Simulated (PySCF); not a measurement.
# C4H7F2O (doublet): what the fields show

```json
{"atom": "C", "x (Å)": "-0.6302", "y (Å)": "1.1348", "z (Å)": "0.6717"}
{"atom": "C", "x (Å)": "-0.2918", "y (Å)": "0.0765", "z (Å)": "-0.2950"}
{"atom": "F", "x (Å)": "0.0527", "y (Å)": "0.6708", "z (Å)": "-1.5112"}
{"atom": "C", "x (Å)": "-1.4918", "y (Å)": "-0.8732", "z (Å)": "-0.5769"}
{"atom": "F", "x (Å)": "-2.6670", "y (Å)": "-0.1889", "z (Å)": "-0.6516"}
{"atom": "O", "x (Å)": "0.7366", "y (Å)": "-0.7737", "z (Å)": "0.0857"}
{"atom": "C", "x (Å)": "1.9755", "y (Å)": "-0.1243", "z (Å)": "0.3336"}
{"atom": "H", "x (Å)": "-0.9225", "y (Å)": "2.1003", "z (Å)": "0.3134"}
{"atom": "H", "x (Å)": "-0.7451", "y (Å)": "0.8733", "z (Å)": "1.7039"}
{"atom": "H", "x (Å)": "-1.5663", "y (Å)": "-1.5937", "z (Å)": "0.2406"}
{"atom": "H", "x (Å)": "-1.3303", "y (Å)": "-1.3758", "z (Å)": "-1.5343"}
{"atom": "H", "x (Å)": "2.3552", "y (Å)": "0.3485", "z (Å)": "-0.5754"}
{"atom": "H", "x (Å)": "1.8676", "y (Å)": "0.6318", "z (Å)": "1.1170"}
{"atom": "H", "x (Å)": "2.6569", "y (Å)": "-0.9068", "z (Å)": "0.6562"}
```

Geometry: GFN2-xTB.

Method: PySCF, UKS B3LYP, pcH-1 on C F H O, non-relativistic, mean-field spin-orbit, GIAO.

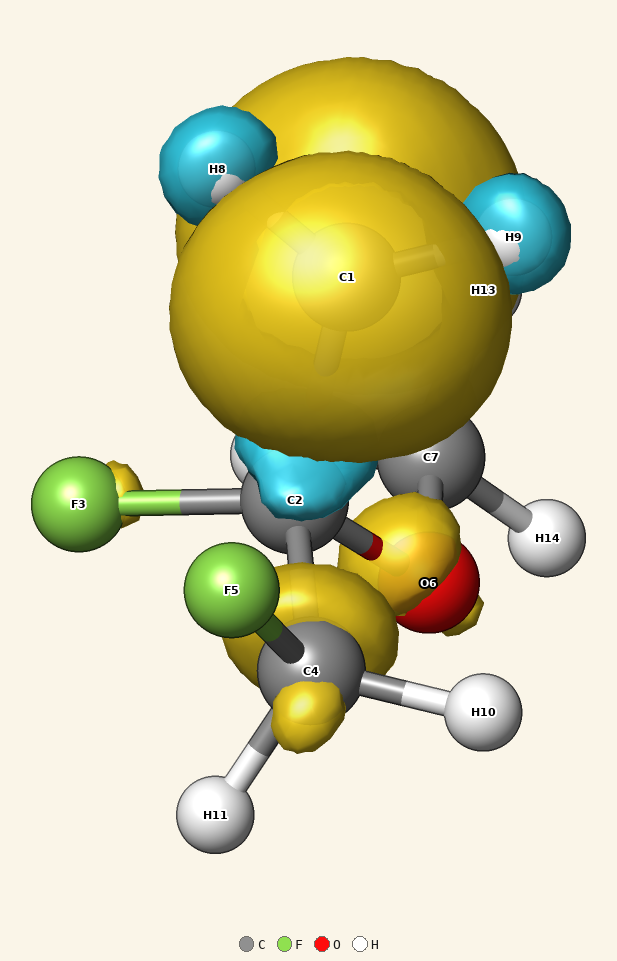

Figure 1. Isosurfaces of the spin density at +0.02 (yellow) and −0.02 e/Å³ (cyan), seen at an oblique angle.

**Describe the spin distribution.**

The unpaired spin (1 electron) lies mostly on C1 (about 0.7), in electrons by Hirshfeld's partition.

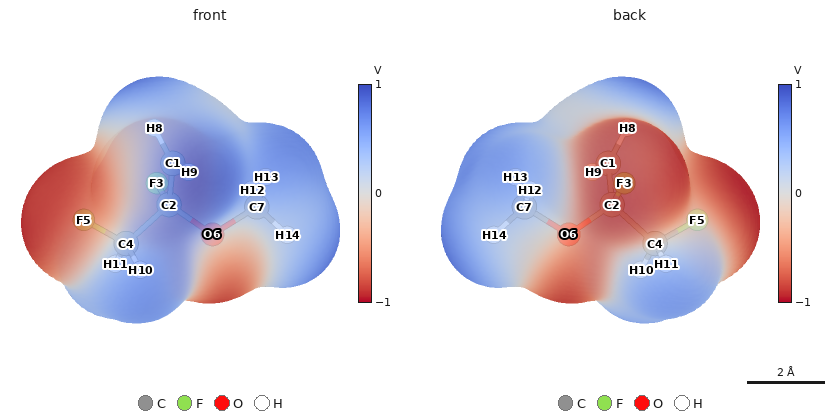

Figure 2. The molecular electrostatic potential painted on the density surface at 0.001 e/bohr³, seen from the front and from behind; red is negative and blue positive.

**Where is the surface potential most negative and most positive?**

The most negative region (about −0.9 V, or −21 kcal/mol for a unit charge) lies over F3 and F5, the most positive (about +0.9 V, or +21 kcal/mol for a unit charge) over H9.

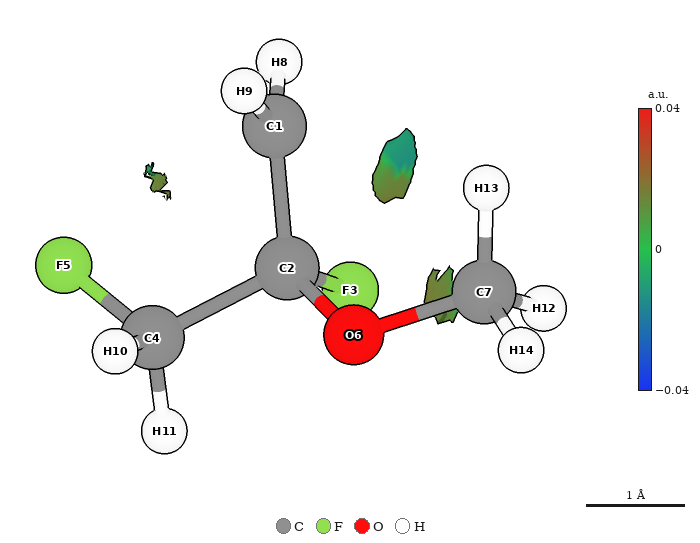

Figure 3. Non-covalent interaction (NCI) plot: the surface where the reduced density gradient is 0.5, for densities under 0.05 a.u., coloured by sign(λ₂)ρ; seen at a tilt.

**Identify the weak interactions.**

- Between H13 and C7 on one side and C1 and C2 on the other: a weak contact, attractive (blue-green) on one side and crowded (olive to red) on the other
- Between H12 and C7 on one side and F3 and C2 on the other: a weak contact, attractive (blue-green) on one side and crowded (olive to red) on the other
- Between C1 and C2 on one side and F5 and C4 on the other: a weak contact (green)

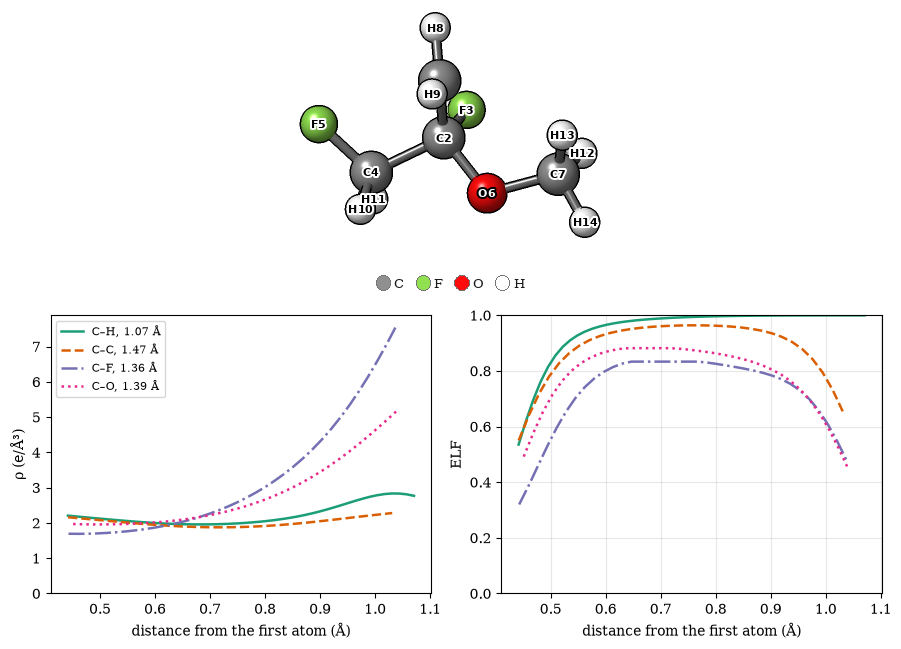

Figure 4. Total electron density and electron localisation function along straight lines between neighbouring atoms. The curves leave out the atomic cores. The structure is drawn too.

**Compare the contacts.**

C–H (1.07 Å): the density is about 2.1 e/Å³ at the midpoint; the ELF climbs to about 1 towards the hydrogen, as it does in any bond to H (a covalent bond by its length).
C–C (1.47 Å): the density is about 1.9 e/Å³ at the midpoint; the ELF peaks at about 0.95 between the atoms (localised, covalent bonding).
C–F (1.36 Å): ρ is about 2.2 e/Å³ halfway, with its minimum of 1.7 e/Å³ about 0.5 Å from C; the ELF peaks at about 0.85 between the atoms, as expected for a shared but strongly polarised pair.
C–O (1.39 Å): ρ at the midpoint is about 2.2 e/Å³, with its minimum of 2 e/Å³ about 0.5 Å from C; the ELF peaks at about 0.90 between the atoms (a polar covalent bond).

Run time: the PySCF run behind this (14 atoms in its input) took 45 s on one thread of Arm Neoverse V1, with a peak memory of 0.98 GiB. The host was shared with other jobs.
